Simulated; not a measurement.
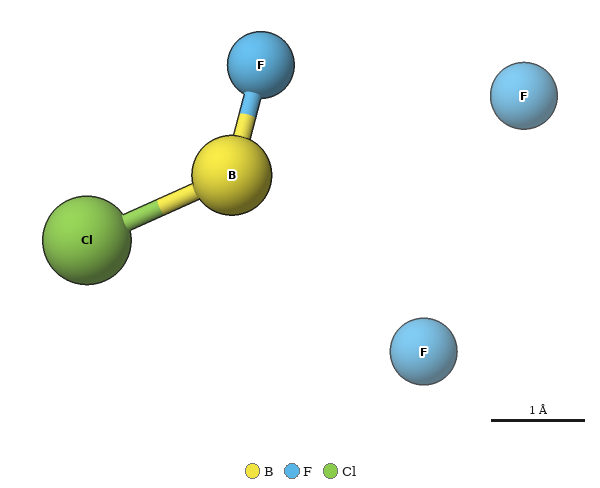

The input geometry (ball-and-stick view, seen at a tilt). Bond lengths as drawn: B–Cl 1.75 Å and B–F 1.29 Å.

# Molecular dynamics of BClF3 (part 1 of 3)

System: BClF3, multiplicity 2.
Method: UHF/def2-SVP.

It belongs to a series of runs on one base structure; here: dynamics from the highest image of the converged band.

Input file
```yaml
crystal:
  periodic: [false, false, false]
  atoms:
    - { symbol: B, position_ang: [0.06631, 0.292801, -0.420166] }
    - { symbol: F, position_ang: [-1.620555, 0.630649, 2.196191] }
    - { symbol: F, position_ang: [1.066651, -0.456621, -0.088942] }
    - { symbol: Cl, position_ang: [-1.085019, -0.196574, -1.644036] }
    - { symbol: F, position_ang: [1.104913, -0.270255, 2.946953] }
magnetization:
  spin_polarized: true
  initial_magnetization: 1
basis:
  gaussian: { orbitals: def2-SVP }
hamiltonian:
  xc: hf
md:
  timestep: 0.5
  n_steps: 200
  ensemble: nve
  temperature: 300.0
  initial_velocities: maxwell_boltzmann
  seed: 11843
```

Run as:
```bash
dft run input.yaml --threads 1 --pin off --max-ram 2048MiB --backend cpu --events-out ev --progress --plain --runs-dir out
```

Output
```
Engine: dft, x86_64-unknown-linux-gnu
Functional definition: HF
  exchange = exact_x
  correlation = 0
751 factors; integrals over basis functions are off by at most 2.3e-4 eV
mean field evaluation 1: about -21252.6233 eV, gradient 4.8e1 eV
mean field evaluation 2: about -21252.6260 eV, gradient 4.8e1 eV
mean field evaluation 4: about -21262.6559 eV, gradient 5.5e1 eV
mean field evaluation 8: about -21273.7332 eV, gradient 3.1e0 eV
mean field evaluation 16: about -21277.3572 eV, gradient 1.7e1 eV
mean field evaluation 32: about -21278.8611 eV, gradient 1.6e-1 eV
mean field evaluation 64: about -21275.2877 eV, gradient 2.8e0 eV
mean field evaluation 96: about -21278.8131 eV, gradient 5.0e-2 eV
mean field evaluation 128: about -21278.8178 eV, gradient 3.1e0 eV
mean field evaluation 160: about -21278.8479 eV, gradient 1.1e-2 eV
mean field evaluation 192: about -21278.8516 eV, gradient 2.8e-2 eV
mean field evaluation 224: about -21278.8229 eV, gradient 4.7e-2 eV
mean field evaluation 256: about -21278.8436 eV, gradient 5.0e-2 eV
mean field evaluation 288: about -21278.7973 eV, gradient 1.2e0 eV
mean field evaluation 320: about -21278.8275 eV, gradient 3.1e-1 eV
mean field evaluation 352: about -21278.8506 eV, gradient 5.4e-1 eV
mean field evaluation 384: about -21278.8214 eV, gradient 3.0e-2 eV
mean field evaluation 416: about -21278.7976 eV, gradient 1.1e-1 eV
mean field evaluation 448: about -21274.0835 eV, gradient 2.7e1 eV
mean field evaluation 480: about -21278.8147 eV, gradient 1.5e0 eV
mean field evaluation 512: about -21278.8196 eV, gradient 4.6e-1 eV
mean field evaluation 544: about -21278.8505 eV, gradient 4.7e-2 eV
mean field evaluation 576: about -21276.0095 eV, gradient 1.2e1 eV
mean field evaluation 608: about -21278.8343 eV, gradient 4.8e-2 eV
mean field evaluation 640: about -21278.8295 eV, gradient 4.9e-2 eV
mean field evaluation 672: about -21275.1049 eV, gradient 6.6e0 eV
mean field evaluation 704: about -21274.9919 eV, gradient 1.3e1 eV
mean field -21278.86195057 eV, -781.9837533527 hartree, gradient 3.8e-9 eV, S^2 1.753148; 6 other end points of the search recorded, 0 dependent functions left out
the calculation of the forces begins
reference -21278.86195057 eV, -781.9837533527 hartree; 25, 24 occupied and 49, 50 virtual orbitals, 751 factors
md step     0: t =     0.00 fs  T =   300.0 K  F+E_penalty+E_count = -21278.86195057 eV  E_kin = 0.116334 eV  conserved = -21278.74561657 eV  (1627 SCF iters)
these checks for a lower state are left out or cut short: starts, cluster_reference, orbital_swaps, neighbouring_geometries, increment
751 factors; integrals over basis functions are off by at most 2.4e-4 eV
mean field evaluation 736: about -21278.8618 eV, gradient 1.1e-5 eV
mean field -21278.86182050 eV, -781.9837485728 hartree, gradient 5.4e-9 eV, S^2 1.752721; 1 other end points of the search recorded, 0 dependent functions left out
the calculation of the forces begins
reference -21278.86182050 eV, -781.9837485728 hartree; 25, 24 occupied and 49, 50 virtual orbitals, 751 factors
md step     1: t =     0.50 fs  T =   299.7 K  F+E_penalty+E_count = -21278.86182050 eV  E_kin = 0.116204 eV  conserved = -21278.74561684 eV  (315 SCF iters)
[... from here on the SCF iterations and repeated set-up lines of each step are left out, up to the last step ...]
md step     2: t =     1.00 fs  T =   298.5 K  F+E_penalty+E_count = -21278.86138227 eV  E_kin = 0.115767 eV  conserved = -21278.74561572 eV  (260 SCF iters)
md step     3: t =     1.50 fs  T =   296.7 K  F+E_penalty+E_count = -21278.86065766 eV  E_kin = 0.115044 eV  conserved = -21278.74561333 eV  (257 SCF iters)
md step     4: t =     2.00 fs  T =   294.2 K  F+E_penalty+E_count = -21278.85968854 eV  E_kin = 0.114079 eV  conserved = -21278.74560991 eV  (306 SCF iters)
md step     5: t =     2.50 fs  T =   291.2 K  F+E_penalty+E_count = -21278.85853356 eV  E_kin = 0.112928 eV  conserved = -21278.74560569 eV  (294 SCF iters)
md step     6: t =     3.00 fs  T =   288.0 K  F+E_penalty+E_count = -21278.85726392 eV  E_kin = 0.111663 eV  conserved = -21278.74560097 eV  (293 SCF iters)
md step     7: t =     3.50 fs  T =   284.6 K  F+E_penalty+E_count = -21278.85595875 eV  E_kin = 0.110363 eV  conserved = -21278.74559606 eV  (311 SCF iters)
md step     8: t =     4.00 fs  T =   281.4 K  F+E_penalty+E_count = -21278.85470008 eV  E_kin = 0.109109 eV  conserved = -21278.74559120 eV  (248 SCF iters)
md step     9: t =     4.50 fs  T =   278.5 K  F+E_penalty+E_count = -21278.85356832 eV  E_kin = 0.107982 eV  conserved = -21278.74558678 eV  (299 SCF iters)
md step    10: t =     5.00 fs  T =   276.1 K  F+E_penalty+E_count = -21278.85263745 eV  E_kin = 0.107054 eV  conserved = -21278.74558298 eV  (247 SCF iters)
md step    11: t =     5.50 fs  T =   274.4 K  F+E_penalty+E_count = -21278.85197132 eV  E_kin = 0.106391 eV  conserved = -21278.74557999 eV  (246 SCF iters)
md step    12: t =     6.00 fs  T =   273.5 K  F+E_penalty+E_count = -21278.85162044 eV  E_kin = 0.106042 eV  conserved = -21278.74557797 eV  (245 SCF iters)
md step    13: t =     6.50 fs  T =   273.5 K  F+E_penalty+E_count = -21278.85161950 eV  E_kin = 0.106042 eV  conserved = -21278.74557700 eV  (246 SCF iters)
md step    14: t =     7.00 fs  T =   274.4 K  F+E_penalty+E_count = -21278.85198582 eV  E_kin = 0.106409 eV  conserved = -21278.74557712 eV  (288 SCF iters)
md step    15: t =     7.50 fs  T =   276.3 K  F+E_penalty+E_count = -21278.85271875 eV  E_kin = 0.107140 eV  conserved = -21278.74557833 eV  (257 SCF iters)
md step    16: t =     8.00 fs  T =   279.1 K  F+E_penalty+E_count = -21278.85379985 eV  E_kin = 0.108219 eV  conserved = -21278.74558053 eV  (242 SCF iters)
md step    17: t =     8.50 fs  T =   282.7 K  F+E_penalty+E_count = -21278.85519406 eV  E_kin = 0.109610 eV  conserved = -21278.74558362 eV  (312 SCF iters)
md step    18: t =     9.00 fs  T =   286.9 K  F+E_penalty+E_count = -21278.85685171 eV  E_kin = 0.111264 eV  conserved = -21278.74558742 eV  (299 SCF iters)
md step    19: t =     9.50 fs  T =   291.7 K  F+E_penalty+E_count = -21278.85871127 eV  E_kin = 0.113120 eV  conserved = -21278.74559172 eV  (298 SCF iters)
md step    20: t =    10.00 fs  T =   296.8 K  F+E_penalty+E_count = -21278.86070281 eV  E_kin = 0.115107 eV  conserved = -21278.74559628 eV  (303 SCF iters)
md step    21: t =    10.50 fs  T =   302.1 K  F+E_penalty+E_count = -21278.86275199 eV  E_kin = 0.117151 eV  conserved = -21278.74560081 eV  (293 SCF iters)
md step    22: t =    11.00 fs  T =   307.3 K  F+E_penalty+E_count = -21278.86478452 eV  E_kin = 0.119179 eV  conserved = -21278.74560503 eV  (310 SCF iters)
md step    23: t =    11.50 fs  T =   312.3 K  F+E_penalty+E_count = -21278.86673070 eV  E_kin = 0.121122 eV  conserved = -21278.74560866 eV  (291 SCF iters)
md step    24: t =    12.00 fs  T =   317.0 K  F+E_penalty+E_count = -21278.86852999 eV  E_kin = 0.122919 eV  conserved = -21278.74561144 eV  (240 SCF iters)
md step    25: t =    12.50 fs  T =   321.1 K  F+E_penalty+E_count = -21278.87013515 eV  E_kin = 0.124522 eV  conserved = -21278.74561314 eV  (240 SCF iters)
md step    26: t =    13.00 fs  T =   324.7 K  F+E_penalty+E_count = -21278.87151584 eV  E_kin = 0.125902 eV  conserved = -21278.74561361 eV  (239 SCF iters)
md step    27: t =    13.50 fs  T =   327.6 K  F+E_penalty+E_count = -21278.87266121 eV  E_kin = 0.127048 eV  conserved = -21278.74561275 eV  (239 SCF iters)
md step    28: t =    14.00 fs  T =   330.0 K  F+E_penalty+E_count = -21278.87358130 eV  E_kin = 0.127971 eV  conserved = -21278.74561057 eV  (238 SCF iters)
md step    29: t =    14.50 fs  T =   331.9 K  F+E_penalty+E_count = -21278.87430696 eV  E_kin = 0.128700 eV  conserved = -21278.74560717 eV  (236 SCF iters)
md step    30: t =    15.00 fs  T =   333.4 K  F+E_penalty+E_count = -21278.87488822 eV  E_kin = 0.129285 eV  conserved = -21278.74560277 eV  (236 SCF iters)
md step    31: t =    15.50 fs  T =   334.7 K  F+E_penalty+E_count = -21278.87539105 eV  E_kin = 0.129793 eV  conserved = -21278.74559773 eV  (235 SCF iters)
md step    32: t =    16.00 fs  T =   336.0 K  F+E_penalty+E_count = -21278.87589239 eV  E_kin = 0.130300 eV  conserved = -21278.74559231 eV  (236 SCF iters)
md step    33: t =    16.50 fs  T =   337.5 K  F+E_penalty+E_count = -21278.87647456 eV  E_kin = 0.130888 eV  conserved = -21278.74558699 eV  (256 SCF iters)
md step    34: t =    17.00 fs  T =   339.5 K  F+E_penalty+E_count = -21278.87721831 eV  E_kin = 0.131636 eV  conserved = -21278.74558224 eV  (195 SCF iters)
md step    35: t =    17.50 fs  T =   342.0 K  F+E_penalty+E_count = -21278.87819599 eV  E_kin = 0.132618 eV  conserved = -21278.74557845 eV  (288 SCF iters)
md step    36: t =    18.00 fs  T =   345.3 K  F+E_penalty+E_count = -21278.87947650 eV  E_kin = 0.133897 eV  conserved = -21278.74557648 eV  (336 SCF iters)
md step    37: t =    18.50 fs  T =   349.4 K  F+E_penalty+E_count = -21278.88108690 eV  E_kin = 0.135508 eV  conserved = -21278.74557561 eV  (223 SCF iters)
md step    38: t =    19.00 fs  T =   354.5 K  F+E_penalty+E_count = -21278.88303514 eV  E_kin = 0.137456 eV  conserved = -21278.74557638 eV  (233 SCF iters)
md step    39: t =    19.50 fs  T =   360.3 K  F+E_penalty+E_count = -21278.88530869 eV  E_kin = 0.139727 eV  conserved = -21278.74557881 eV  (234 SCF iters)
md step    40: t =    20.00 fs  T =   366.9 K  F+E_penalty+E_count = -21278.88787001 eV  E_kin = 0.142284 eV  conserved = -21278.74558272 eV  (294 SCF iters)
md step    41: t =    20.50 fs  T =   374.1 K  F+E_penalty+E_count = -21278.89065918 eV  E_kin = 0.145068 eV  conserved = -21278.74558780 eV  (292 SCF iters)
md step    42: t =    21.00 fs  T =   381.7 K  F+E_penalty+E_count = -21278.89359848 eV  E_kin = 0.148002 eV  conserved = -21278.74559368 eV  (238 SCF iters)
md step    43: t =    21.50 fs  T =   389.4 K  F+E_penalty+E_count = -21278.89659833 eV  E_kin = 0.150995 eV  conserved = -21278.74559991 eV  (190 SCF iters)
md step    44: t =    22.00 fs  T =   397.0 K  F+E_penalty+E_count = -21278.89956425 eV  E_kin = 0.153955 eV  conserved = -21278.74560603 eV  (183 SCF iters)
md step    45: t =    22.50 fs  T =   404.3 K  F+E_penalty+E_count = -21278.90240401 eV  E_kin = 0.156789 eV  conserved = -21278.74561161 eV  (189 SCF iters)
md step    46: t =    23.00 fs  T =   411.1 K  F+E_penalty+E_count = -21278.90503444 eV  E_kin = 0.159415 eV  conserved = -21278.74561626 eV  (235 SCF iters)
md step    47: t =    23.50 fs  T =   417.2 K  F+E_penalty+E_count = -21278.90738728 eV  E_kin = 0.161764 eV  conserved = -21278.74561970 eV  (228 SCF iters)
md step    48: t =    24.00 fs  T =   422.4 K  F+E_penalty+E_count = -21278.90941380 eV  E_kin = 0.163789 eV  conserved = -21278.74562173 eV  (228 SCF iters)
md step    49: t =    24.50 fs  T =   426.7 K  F+E_penalty+E_count = -21278.91108768 eV  E_kin = 0.165462 eV  conserved = -21278.74562227 eV  (271 SCF iters)
md step    50: t =    25.00 fs  T =   430.1 K  F+E_penalty+E_count = -21278.91240624 eV  E_kin = 0.166782 eV  conserved = -21278.74562136 eV  (218 SCF iters)
md step    51: t =    25.50 fs  T =   432.6 K  F+E_penalty+E_count = -21278.91339002 eV  E_kin = 0.167768 eV  conserved = -21278.74561911 eV  (229 SCF iters)
md step    52: t =    26.00 fs  T =   434.4 K  F+E_penalty+E_count = -21278.91408077 eV  E_kin = 0.168462 eV  conserved = -21278.74561572 eV  (228 SCF iters)
md step    53: t =    26.50 fs  T =   435.6 K  F+E_penalty+E_count = -21278.91453811 eV  E_kin = 0.168924 eV  conserved = -21278.74561143 eV  (227 SCF iters)
md step    54: t =    27.00 fs  T =   436.4 K  F+E_penalty+E_count = -21278.91483553 eV  E_kin = 0.169226 eV  conserved = -21278.74560660 eV  (248 SCF iters)
md step    55: t =    27.50 fs  T =   437.0 K  F+E_penalty+E_count = -21278.91505520 eV  E_kin = 0.169450 eV  conserved = -21278.74560154 eV  (166 SCF iters)
md step    56: t =    28.00 fs  T =   437.6 K  F+E_penalty+E_count = -21278.91528293 eV  E_kin = 0.169683 eV  conserved = -21278.74559656 eV  (165 SCF iters)
md step    57: t =    28.50 fs  T =   438.4 K  F+E_penalty+E_count = -21278.91560293 eV  E_kin = 0.170008 eV  conserved = -21278.74559196 eV  (167 SCF iters)
md step    58: t =    29.00 fs  T =   439.7 K  F+E_penalty+E_count = -21278.91609280 eV  E_kin = 0.170502 eV  conserved = -21278.74558801 eV  (166 SCF iters)
md step    59: t =    29.50 fs  T =   441.6 K  F+E_penalty+E_count = -21278.91681911 eV  E_kin = 0.171231 eV  conserved = -21278.74558497 eV  (219 SCF iters)
md step    60: t =    30.00 fs  T =   444.2 K  F+E_penalty+E_count = -21278.91783357 eV  E_kin = 0.172247 eV  conserved = -21278.74558299 eV  (300 SCF iters)
md step    61: t =    30.50 fs  T =   447.6 K  F+E_penalty+E_count = -21278.91917011 eV  E_kin = 0.173585 eV  conserved = -21278.74558221 eV  (231 SCF iters)
md step    62: t =    31.00 fs  T =   451.9 K  F+E_penalty+E_count = -21278.92084294 eV  E_kin = 0.175257 eV  conserved = -21278.74558267 eV  (225 SCF iters)
md step    63: t =    31.50 fs  T =   457.1 K  F+E_penalty+E_count = -21278.92284561 eV  E_kin = 0.177258 eV  conserved = -21278.74558438 eV  (222 SCF iters)
md step    64: t =    32.00 fs  T =   463.0 K  F+E_penalty+E_count = -21278.92515115 eV  E_kin = 0.179561 eV  conserved = -21278.74558726 eV  (223 SCF iters)
md step    65: t =    32.50 fs  T =   469.6 K  F+E_penalty+E_count = -21278.92771335 eV  E_kin = 0.182119 eV  conserved = -21278.74559117 eV  (223 SCF iters)
md step    66: t =    33.00 fs  T =   476.7 K  F+E_penalty+E_count = -21278.93046902 eV  E_kin = 0.184870 eV  conserved = -21278.74559590 eV  (215 SCF iters)
md step    67: t =    33.50 fs  T =   484.1 K  F+E_penalty+E_count = -21278.93334125 eV  E_kin = 0.187737 eV  conserved = -21278.74560119 eV  (216 SCF iters)
md step    68: t =    34.00 fs  T =   491.6 K  F+E_penalty+E_count = -21278.93624354 eV  E_kin = 0.190634 eV  conserved = -21278.74560676 eV  (216 SCF iters)
md step    69: t =    34.50 fs  T =   498.9 K  F+E_penalty+E_count = -21278.93908459 eV  E_kin = 0.193469 eV  conserved = -21278.74561229 eV  (216 SCF iters)
md step    70: t =    35.00 fs  T =   505.8 K  F+E_penalty+E_count = -21278.94177350 eV  E_kin = 0.196153 eV  conserved = -21278.74561743 eV  (216 SCF iters)
md step    71: t =    35.50 fs  T =   512.1 K  F+E_penalty+E_count = -21278.94422516 eV  E_kin = 0.198600 eV  conserved = -21278.74562186 eV  (216 SCF iters)
md step    72: t =    36.00 fs  T =   517.7 K  F+E_penalty+E_count = -21278.94636561 eV  E_kin = 0.200737 eV  conserved = -21278.74562528 eV  (216 SCF iters)
md step    73: t =    36.50 fs  T =   522.2 K  F+E_penalty+E_count = -21278.94813675 eV  E_kin = 0.202506 eV  conserved = -21278.74562744 eV  (215 SCF iters)
md step    74: t =    37.00 fs  T =   525.7 K  F+E_penalty+E_count = -21278.94950033 eV  E_kin = 0.203869 eV  conserved = -21278.74562817 eV  (221 SCF iters)
md step    75: t =    37.50 fs  T =   528.2 K  F+E_penalty+E_count = -21278.95044074 eV  E_kin = 0.204810 eV  conserved = -21278.74562739 eV  (222 SCF iters)
md step    76: t =    38.00 fs  T =   529.5 K  F+E_penalty+E_count = -21278.95096632 eV  E_kin = 0.205338 eV  conserved = -21278.74562516 eV  (220 SCF iters)
md step    77: t =    38.50 fs  T =   529.9 K  F+E_penalty+E_count = -21278.95110882 eV  E_kin = 0.205484 eV  conserved = -21278.74562157 eV  (225 SCF iters)
md step    78: t =    39.00 fs  T =   529.4 K  F+E_penalty+E_count = -21278.95092143 eV  E_kin = 0.205301 eV  conserved = -21278.74561689 eV  (238 SCF iters)
md step    79: t =    39.50 fs  T =   528.3 K  F+E_penalty+E_count = -21278.95047470 eV  E_kin = 0.204860 eV  conserved = -21278.74561149 eV  (162 SCF iters)
md step    80: t =    40.00 fs  T =   526.7 K  F+E_penalty+E_count = -21278.94985115 eV  E_kin = 0.204242 eV  conserved = -21278.74560579 eV  (162 SCF iters)
md step    81: t =    40.50 fs  T =   524.9 K  F+E_penalty+E_count = -21278.94913870 eV  E_kin = 0.203535 eV  conserved = -21278.74560025 eV  (162 SCF iters)
md step    82: t =    41.00 fs  T =   523.0 K  F+E_penalty+E_count = -21278.94842355 eV  E_kin = 0.202825 eV  conserved = -21278.74559530 eV  (213 SCF iters)
md step    83: t =    41.50 fs  T =   521.4 K  F+E_penalty+E_count = -21278.94778308 eV  E_kin = 0.202189 eV  conserved = -21278.74559138 eV  (167 SCF iters)
md step    84: t =    42.00 fs  T =   520.1 K  F+E_penalty+E_count = -21278.94727948 eV  E_kin = 0.201688 eV  conserved = -21278.74558879 eV  (166 SCF iters)
md step    85: t =    42.50 fs  T =   519.3 K  F+E_penalty+E_count = -21278.94695489 eV  E_kin = 0.201364 eV  conserved = -21278.74558776 eV  (163 SCF iters)
md step    86: t =    43.00 fs  T =   518.9 K  F+E_penalty+E_count = -21278.94682806 eV  E_kin = 0.201237 eV  conserved = -21278.74558831 eV  (217 SCF iters)
md step    87: t =    43.50 fs  T =   519.1 K  F+E_penalty+E_count = -21278.94689357 eV  E_kin = 0.201300 eV  conserved = -21278.74559037 eV  (166 SCF iters)
md step    88: t =    44.00 fs  T =   519.7 K  F+E_penalty+E_count = -21278.94712301 eV  E_kin = 0.201526 eV  conserved = -21278.74559373 eV  (164 SCF iters)
md step    89: t =    44.50 fs  T =   520.6 K  F+E_penalty+E_count = -21278.94746843 eV  E_kin = 0.201867 eV  conserved = -21278.74559804 eV  (216 SCF iters)
md step    90: t =    45.00 fs  T =   521.6 K  F+E_penalty+E_count = -21278.94786738 eV  E_kin = 0.202261 eV  conserved = -21278.74560289 eV  (214 SCF iters)
md step    91: t =    45.50 fs  T =   522.6 K  F+E_penalty+E_count = -21278.94824920 eV  E_kin = 0.202638 eV  conserved = -21278.74560785 eV  (272 SCF iters)
md step    92: t =    46.00 fs  T =   523.3 K  F+E_penalty+E_count = -21278.94854167 eV  E_kin = 0.202926 eV  conserved = -21278.74561241 eV  (271 SCF iters)
md step    93: t =    46.50 fs  T =   523.6 K  F+E_penalty+E_count = -21278.94867798 eV  E_kin = 0.203058 eV  conserved = -21278.74561633 eV  (271 SCF iters)
md step    94: t =    47.00 fs  T =   523.4 K  F+E_penalty+E_count = -21278.94860229 eV  E_kin = 0.202980 eV  conserved = -21278.74561925 eV  (271 SCF iters)
md step    95: t =    47.50 fs  T =   522.6 K  F+E_penalty+E_count = -21278.94827468 eV  E_kin = 0.202651 eV  conserved = -21278.74562094 eV  (281 SCF iters)
md step    96: t =    48.00 fs  T =   521.0 K  F+E_penalty+E_count = -21278.94767444 eV  E_kin = 0.202050 eV  conserved = -21278.74562131 eV  (277 SCF iters)
md step    97: t =    48.50 fs  T =   518.8 K  F+E_penalty+E_count = -21278.94680166 eV  E_kin = 0.201178 eV  conserved = -21278.74562035 eV  (277 SCF iters)
md step    98: t =    49.00 fs  T =   515.9 K  F+E_penalty+E_count = -21278.94567727 eV  E_kin = 0.200056 eV  conserved = -21278.74561815 eV  (280 SCF iters)
md step    99: t =    49.50 fs  T =   512.5 K  F+E_penalty+E_count = -21278.94434150 eV  E_kin = 0.198723 eV  conserved = -21278.74561489 eV  (281 SCF iters)
md step   100: t =    50.00 fs  T =   508.6 K  F+E_penalty+E_count = -21278.94285115 eV  E_kin = 0.197237 eV  conserved = -21278.74561080 eV  (278 SCF iters)
md step   101: t =    50.50 fs  T =   504.6 K  F+E_penalty+E_count = -21278.94127587 eV  E_kin = 0.195667 eV  conserved = -21278.74560615 eV  (278 SCF iters)
md step   102: t =    51.00 fs  T =   500.5 K  F+E_penalty+E_count = -21278.93969371 eV  E_kin = 0.194089 eV  conserved = -21278.74560124 eV  (271 SCF iters)
```

Time and hardware: the run behind this (5 atoms in its input) took 5.9 min of wall time on one thread of AMD EPYC 9R45 (Zen 5), with a peak memory of 0.19 GiB. The host was shared with other jobs. The program was a development build.
